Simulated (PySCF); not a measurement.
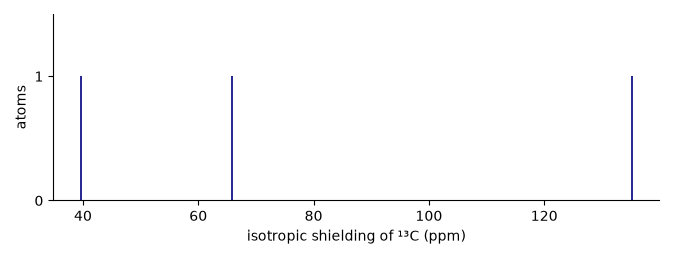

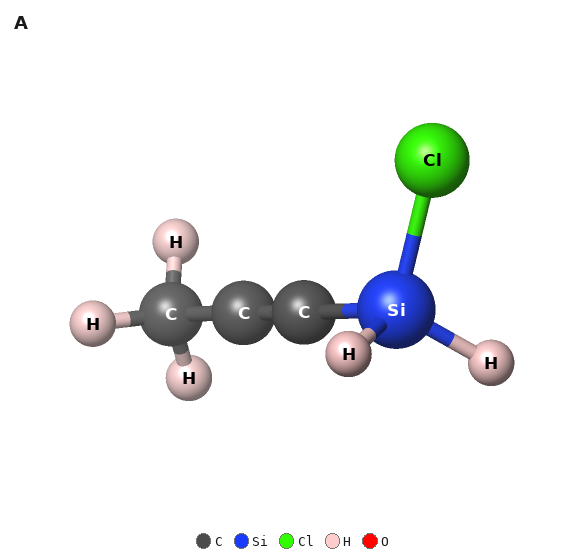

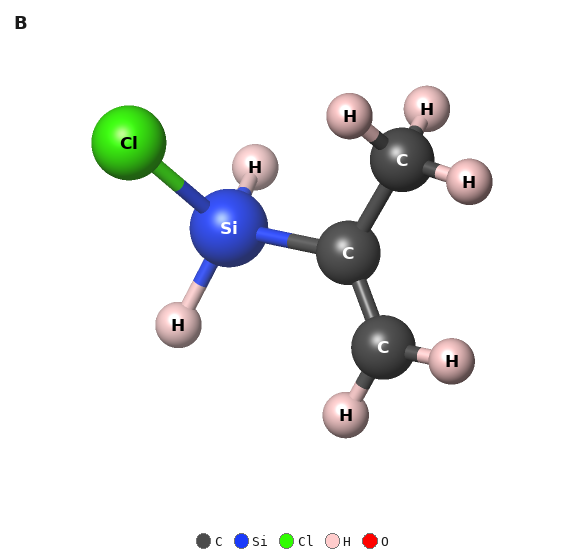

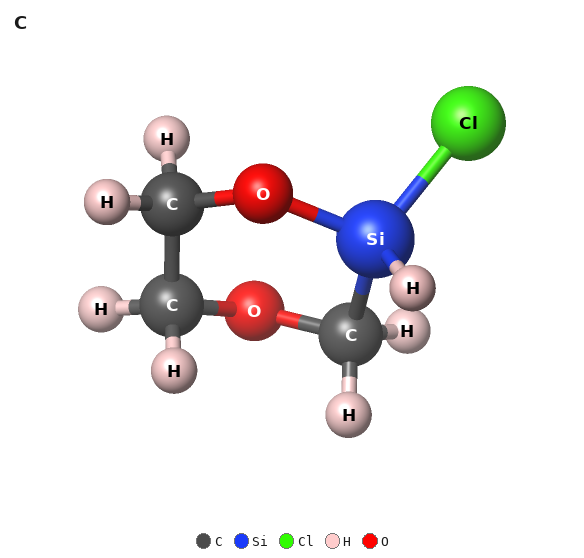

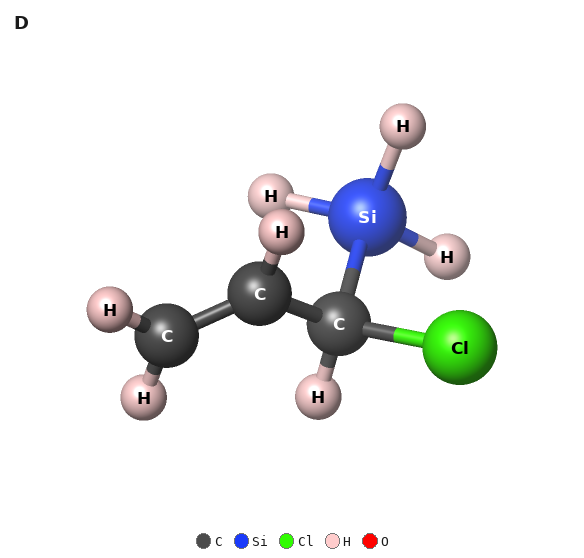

The sticks are computed shieldings of one of the molecules, for one fixed geometry (GFN2-xTB) with near-equal lines merged to their mean. Low shielding means a high chemical shift. Method: GIAO PBE0/pcSseg-1 NMR shielding, non-relativistic, gas phase (PySCF 2.14.0).

**Which molecule gives this pattern?**

D, `C=C[C@@H]([SiH3])Cl`. Its 3 C atoms give lines at 39.6, 65.8, 135.2 ppm.

The geometry is semi-empirical. Around Si such bond lengths and angles can be off by a tenth of an ångström or more and by several degrees, and values that hang on the shape move with them.

Timing: 4 timed runs behind this (PBE0/pcSseg-1 NMR shielding; inputs of 10 to 14 atoms) took 17 to 41 s of wall time each, on one thread of Intel Xeon 6975P-C or Intel Xeon at 2.5 GHz. The hosts were shared with other jobs, which can slow a run.
